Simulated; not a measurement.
## Geometry relaxation of CHFGaN (charge −1)

The run: geometry relaxation of CHFGaN, charge −1, multiplicity 2. Method and program: PBE0/def2-SVP, UKS.

The geometry comes from this level: PBE0-D4/def2-TZVP.

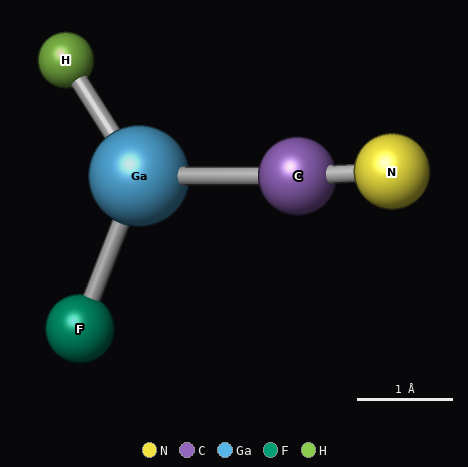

*The starting structure (ball-and-stick view, seen at a tilt). Sticks mark near contacts.*

**Input file**
```yaml
crystal:
  periodic: [false, false, false]
  atoms:
    - {symbol: "N", position_ang: [1.214000, -1.657200, 1.266000]}
    - {symbol: C, position_ang: [0.641000, -0.864700, 0.656300]}
    - {symbol: Ga, position_ang: [-0.259700, 0.519000, -0.345500]}
    - {symbol: F, position_ang: [-1.724700, -0.053500, -1.092600]}
    - {symbol: H, position_ang: [0.179200, 1.982700, -0.525600]}
basis:
  gaussian:
    orbitals: def2-SVP
total_charge: -1
magnetization:
  spin_polarized: true
  initial_magnetization: 1
hamiltonian:
  xc: {name: PBE0}
relax: {}
```

Machine: 1 thread of Arm Neoverse V1, 24 GiB of memory available, shared host.

Run as:
```bash
dft run molecule.yaml --threads 1 --pin off --max-ram 3480MiB --events-out events.jsonl --progress --plain --runs-dir runs
```

**Output**
```
The last accepted step is kept in runs//last_step.txt (removed where the run ends without a failure and the disk answers)
Functional definition: PBE0
  name "PBE0"
  parameter a = 0.25
  parameter kappa = 0.804
  parameter beta = 0.06672455060314922
  exchange = (1 - a)*pbe_x(kappa = kappa, mu = beta*pi^2/3) + a*exact_x
  correlation = pbe_c(beta = beta)
858 factors; integrals over basis functions are off by at most 3.1e-4 eV
mean field evaluation 1: about -57613.0112 eV, gradient 2.5e1 eV
mean field evaluation 2: about -57607.9784 eV, gradient 4.3e1 eV
mean field evaluation 4: about -57615.6510 eV, gradient 2.3e0 eV
mean field evaluation 8: about -57615.7066 eV, gradient 1.1e-1 eV
mean field evaluation 16: about -57615.7068 eV, gradient 2.8e-4 eV
mean field -57615.70677087 eV, -2117.3381705009 hartree, gradient 3.1e-5 eV, S^2 0.755943; 0 other end points of the search recorded, 0 dependent functions left out
the calculation of the forces begins
reference -57615.70679861 eV, -2117.3381715203 hartree; 28, 27 occupied and 51, 52 virtual orbitals, 858 factors
relax step   1: F+E_penalty+E_count = -57615.70677087 eV  Δ(F+E_penalty+E_count) = +0.000e0 eV  max|allowed force component| = 1.741e0 eV/Å  Δτ_max = 0.0000 Å  (33 SCF iters, accepted)
these checks for a lower state are left out or cut short: starts, cluster_reference, orbital_swaps, neighbouring_geometries, increment
858 factors; integrals over basis functions are off by at most 3.2e-4 eV
mean field -57615.77071177 eV, -2117.3405202856 hartree, gradient 1.4e-5 eV, S^2 0.756662; 0 other end points of the search recorded, 0 dependent functions left out
[... from here on the field's lines of each further geometry are left out, up to the last ...]
relax step   2: F+E_penalty+E_count = -57615.77071177 eV  Δ(F+E_penalty+E_count) = -6.394e-2 eV  max|allowed force component| = 6.200e-1 eV/Å  Δτ_max = 0.0472 Å  (41 SCF iters, accepted)
relax step   3: F+E_penalty+E_count = -57615.78187853 eV  Δ(F+E_penalty+E_count) = -1.117e-2 eV  max|allowed force component| = 1.239e-1 eV/Å  Δτ_max = 0.0251 Å  (39 SCF iters, accepted)
relax step   4: F+E_penalty+E_count = -57615.78242878 eV  Δ(F+E_penalty+E_count) = -5.502e-4 eV  max|allowed force component| = 2.344e-2 eV/Å  Δτ_max = 0.0065 Å  (32 SCF iters, accepted)
relax step   5: F+E_penalty+E_count = -57615.78269236 eV  Δ(F+E_penalty+E_count) = -2.636e-4 eV  max|allowed force component| = 5.409e-2 eV/Å  Δτ_max = 0.0062 Å  (33 SCF iters, accepted)
relax step   6: F+E_penalty+E_count = -57615.91850218 eV  Δ(F+E_penalty+E_count) = -1.358e-1 eV  max|allowed force component| = 1.364e0 eV/Å  Δτ_max = 0.1676 Å  (44 SCF iters, accepted)
relax step   7: F+E_penalty+E_count = -57616.21689561 eV  Δ(F+E_penalty+E_count) = -2.984e-1 eV  max|allowed force component| = 1.168e0 eV/Å  Δτ_max = 0.1948 Å  (39 SCF iters, accepted)
relax step   8: F+E_penalty+E_count = -57616.30197403 eV  Δ(F+E_penalty+E_count) = -8.508e-2 eV  max|allowed force component| = 6.214e-1 eV/Å  Δτ_max = 0.1948 Å  (37 SCF iters, accepted)
relax step   9: F+E_penalty+E_count = -57616.32310987 eV  Δ(F+E_penalty+E_count) = -2.114e-2 eV  max|allowed force component| = 5.291e-1 eV/Å  Δτ_max = 0.0933 Å  (39 SCF iters, accepted)
relax step  10: F+E_penalty+E_count = -57616.32967192 eV  Δ(F+E_penalty+E_count) = -6.562e-3 eV  max|allowed force component| = 6.147e-2 eV/Å  Δτ_max = 0.0539 Å  (37 SCF iters, accepted)
relax step  11: F+E_penalty+E_count = -57616.33026552 eV  Δ(F+E_penalty+E_count) = -5.936e-4 eV  max|allowed force component| = 2.570e-2 eV/Å  Δτ_max = 0.0099 Å  (39 SCF iters, accepted)
relax step  12: F+E_penalty+E_count = -57616.33031169 eV  Δ(F+E_penalty+E_count) = -4.617e-5 eV  max|allowed force component| = 1.065e-2 eV/Å  Δτ_max = 0.0014 Å  (30 SCF iters, accepted)
the calculation of the forces begins
reference -57616.33036805 eV, -2117.3610872743 hartree; 28, 27 occupied and 51, 52 virtual orbitals, 858 factors
relax step  13: F+E_penalty+E_count = -57616.33034142 eV  Δ(F+E_penalty+E_count) = -2.973e-5 eV  max|allowed force component| = 5.255e-3 eV/Å  Δτ_max = 0.0027 Å  (31 SCF iters, accepted)
```

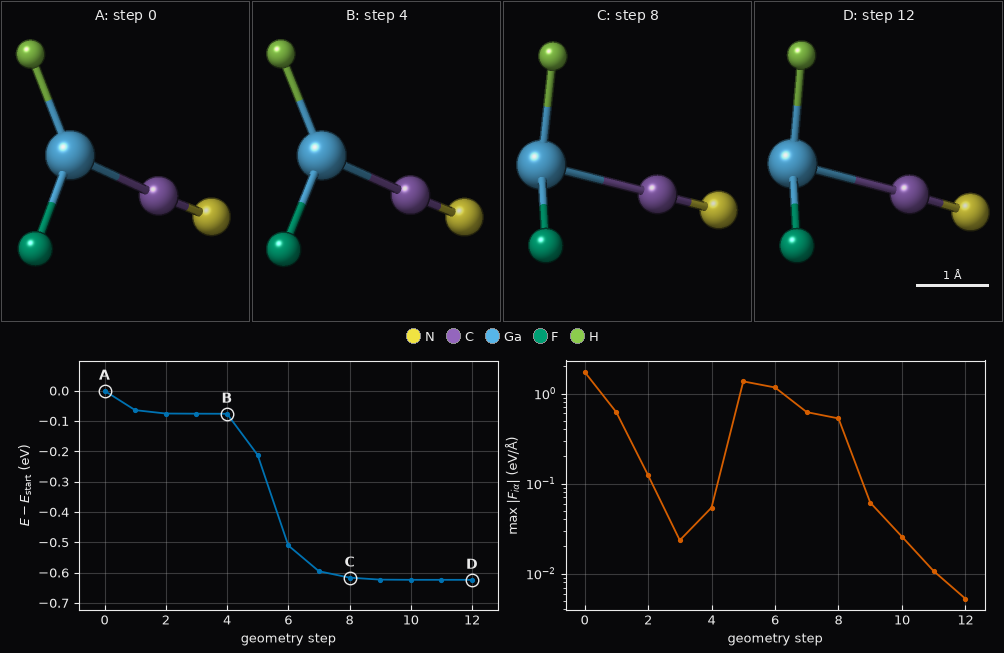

*Frames of the relaxation (ball-and-stick view, seen at a tilt) above the curves, on which the letters mark them (the first geometry is step 0 here and step 1 in the log).*

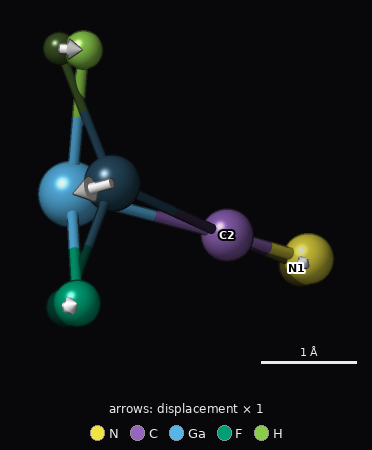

*Start (faint) and end (solid) with the displacements as white arrows, at true length (ball-and-stick view, seen at a tilt). The two geometries are laid on each other by the best rigid fit.*

Over 12 geometry steps the energy falls by 0.624 eV. The largest force component goes from 1.7 to 0.0053 eV/Å. Ga3 moves most after the best rigid fit: 0.51 Å. By element the largest moves are Ga 0.51 Å, H 0.26 Å, F 0.18 Å, N 0.13 Å, C 0.04 Å. Distances before and after: C2–Ga3 1.931 → 2.038 Å, Ga3–H5 1.539 → 1.614 Å, Ga3–F4 1.741 → 1.813 Å, N1–C2 1.152 → 1.167 Å. Among the angles that change: C2–Ga3–H5 127.5° → 108.5°, F4–Ga3–H5 120.2° → 109.8°, C2–Ga3–F4 112.3° → 105.4°. (Atoms are counted from 1 in the order of the input.)

```
858 factors; integrals over basis functions are off by at most 3.9e-4 eV
mean field -57616.33034142 eV, -2117.3610862957 hartree, gradient 9.9e-6 eV, S^2 0.751783; 1 other end points of the search recorded, 0 dependent functions left out
the calculation of the forces begins
reference -57616.33036805 eV, -2117.3610872743 hartree; 28, 27 occupied and 51, 52 virtual orbitals, 858 factors
Total energy: -57616.33036805 eV, -2117.3610872743 hartree
Atom 0 at     1.168188    -1.587104     1.372659 Å, force    -0.002457     0.001404    -0.000039 eV/Å
Atom 1 at     0.655751    -0.840026     0.637234 Å, force     0.002908    -0.002300     0.000039 eV/Å
Atom 2 at    -0.059479     0.413017    -0.801593 Å, force     0.005255     0.001364    -0.000701 eV/Å
Atom 3 at    -1.819242     0.006650    -0.964684 Å, force    -0.004685    -0.000842     0.000528 eV/Å
Atom 4 at     0.104583     1.933763    -0.285016 Å, force    -0.001021     0.000374     0.000173 eV/Å
Dipole moment:    -0.060329     0.292435    -0.331794 e Å
```

**Trajectory as extended XYZ (Å, eV, eV/Å), 13 frames, from step=1 to step=13**
```
5
Properties=species:S:1:pos:R:3:forces:R:3 step=1 energy=-57615.70677
N     1.2140   -1.6572    1.2660    1.2096  -1.7409   1.3086
C     0.6410   -0.8647    0.6563   -1.0937   1.7199  -1.2290
Ga   -0.2597    0.5190   -0.3455    1.1467   0.1704   0.6717
F    -1.7247   -0.0535   -1.0926   -1.3142  -0.4153  -0.7009
H     0.1792    1.9827   -0.5256    0.0515   0.2659  -0.0505
5
Properties=species:S:1:pos:R:3:forces:R:3 step=2 energy=-57615.77071
N     1.2378   -1.6716    1.2856   -0.0516   0.0361  -0.0437
C     0.6526   -0.8660    0.6640    0.0366   0.0249   0.0151
Ga   -0.2616    0.5098   -0.3439    0.6200   0.0563   0.3742
F    -1.7576   -0.0332   -1.1197   -0.6013  -0.1849  -0.3222
H     0.1787    1.9874   -0.5274   -0.0037   0.0676  -0.0234
5
Properties=species:S:1:pos:R:3:forces:R:3 step=3 energy=-57615.78188
N     1.2437   -1.6741    1.2902   -0.0290   0.0209  -0.0249
C     0.6604   -0.8669    0.6692   -0.0079   0.0167  -0.0096
Ga   -0.2552    0.5041   -0.3381    0.1239  -0.0055   0.0787
F    -1.7764   -0.0251   -1.1341   -0.0707  -0.0278  -0.0356
H     0.1772    1.9883   -0.5285   -0.0163  -0.0042  -0.0085
5
Properties=species:S:1:pos:R:3:forces:R:3 step=4 energy=-57615.78243
N     1.2394   -1.6773    1.2886   -0.0068  -0.0069  -0.0033
C     0.6607   -0.8662    0.6691   -0.0043   0.0234  -0.0061
Ga   -0.2495    0.5060   -0.3357    0.0182  -0.0143   0.0086
F    -1.7743   -0.0282   -1.1316    0.0017   0.0017   0.0025
H     0.1734    1.9919   -0.5318   -0.0088  -0.0040  -0.0016
5
Properties=species:S:1:pos:R:3:forces:R:3 step=5 energy=-57615.78269
N     1.2359   -1.6792    1.2891   -0.0009  -0.0063  -0.0107
C     0.6617   -0.8657    0.6685   -0.0065   0.0145   0.0307
Ga   -0.2439    0.5055   -0.3386    0.0167  -0.0200  -0.0541
F    -1.7728   -0.0284   -1.1282    0.0011   0.0070   0.0170
H     0.1689    1.9941   -0.5323   -0.0103   0.0048   0.0172
5
Properties=species:S:1:pos:R:3:forces:R:3 step=6 energy=-57615.91850
N     1.2006   -1.6687    1.3303   -0.0984   0.2461  -0.4545
C     0.6746   -0.8700    0.6469    0.0001  -0.2871   1.0344
Ga   -0.1506    0.4669   -0.4723    0.1235  -0.0934  -1.3644
F    -1.7986   -0.0185   -1.0744    0.1528   0.1418   0.3766
H     0.1237    2.0166   -0.4719   -0.1780  -0.0074   0.4079
5
Properties=species:S:1:pos:R:3:forces:R:3 step=7 energy=-57616.21690
N     1.1719   -1.6448    1.3536   -0.1084   0.2230  -0.3502
C     0.6678   -0.8602    0.6450    0.1261  -0.3501   0.9234
Ga   -0.0659    0.4298   -0.6438   -0.2282   0.1192  -1.1675
F    -1.8060   -0.0023   -1.0062    0.2669   0.0860   0.2631
H     0.0820    2.0038   -0.3900   -0.0564  -0.0780   0.3312
5
Properties=species:S:1:pos:R:3:forces:R:3 step=8 energy=-57616.30197
N     1.1631   -1.6156    1.3676    0.1872  -0.3158   0.3673
C     0.6498   -0.8463    0.6632   -0.1841   0.4780  -0.6214
Ga   -0.0292    0.4157   -0.8346   -0.4963   0.0960   0.4761
F    -1.8154   -0.0017   -0.9430    0.4383   0.0869  -0.0671
H     0.0814    1.9742   -0.2946    0.0549  -0.3451  -0.1549
5
Properties=species:S:1:pos:R:3:forces:R:3 step=9 energy=-57616.32311
N     1.1753   -1.5553    1.3703   -0.2592   0.3271  -0.3356
C     0.6409   -0.8287    0.6229    0.3590  -0.5291   0.4868
Ga   -0.0677    0.3999   -0.8084    0.0854   0.1477  -0.0844
F    -1.8236    0.0099   -0.9688   -0.1669  -0.0314  -0.0262
H     0.1249    1.9005   -0.2575   -0.0184   0.0857  -0.0406
5
Properties=species:S:1:pos:R:3:forces:R:3 step=10 energy=-57616.32967
N     1.1782   -1.5887    1.3737   -0.0504   0.0483  -0.0613
C     0.6524   -0.8469    0.6412    0.0352  -0.0158   0.0615
Ga   -0.0627    0.4131   -0.7926   -0.0065  -0.0246  -0.0469
F    -1.8233    0.0106   -0.9733    0.0307   0.0088   0.0231
H     0.1051    1.9383   -0.2904   -0.0091  -0.0168   0.0236
5
Properties=species:S:1:pos:R:3:forces:R:3 step=11 energy=-57616.33027
N     1.1718   -1.5861    1.3719   -0.0059  -0.0064   0.0099
C     0.6525   -0.8413    0.6392    0.0137   0.0057  -0.0118
Ga   -0.0584    0.4120   -0.8015   -0.0257  -0.0015   0.0042
F    -1.8199    0.0088   -0.9660    0.0140   0.0008  -0.0017
H     0.1039    1.9329   -0.2850    0.0040   0.0014  -0.0005
5
Properties=species:S:1:pos:R:3:forces:R:3 step=12 energy=-57616.33031
N     1.1706   -1.5862    1.3721   -0.0058  -0.0019   0.0044
C     0.6535   -0.8407    0.6384    0.0106   0.0001  -0.0044
Ga   -0.0593    0.4123   -0.8013   -0.0076   0.0000   0.0001
F    -1.8198    0.0078   -0.9659    0.0024   0.0001  -0.0002
H     0.1047    1.9330   -0.2848    0.0004   0.0017   0.0001
5
Properties=species:S:1:pos:R:3:forces:R:3 step=13 energy=-57616.33034
N     1.1682   -1.5871    1.3727   -0.0025   0.0014   0.0000
C     0.6558   -0.8400    0.6372    0.0029  -0.0023   0.0000
Ga   -0.0595    0.4130   -0.8016    0.0053   0.0014  -0.0007
F    -1.8192    0.0066   -0.9647   -0.0047  -0.0008   0.0005
H     0.1046    1.9338   -0.2850   -0.0010   0.0004   0.0002
```

**Key numbers**

- outcome: converged
- total energy: −2117.361087 hartree
- basis functions: 79
- largest force: 0.005 eV/Å
- ⟨S²⟩: 0.752
- SCF solution under orbital rotations: stable
- wall time: 77 s
- peak memory: 0.22 GiB
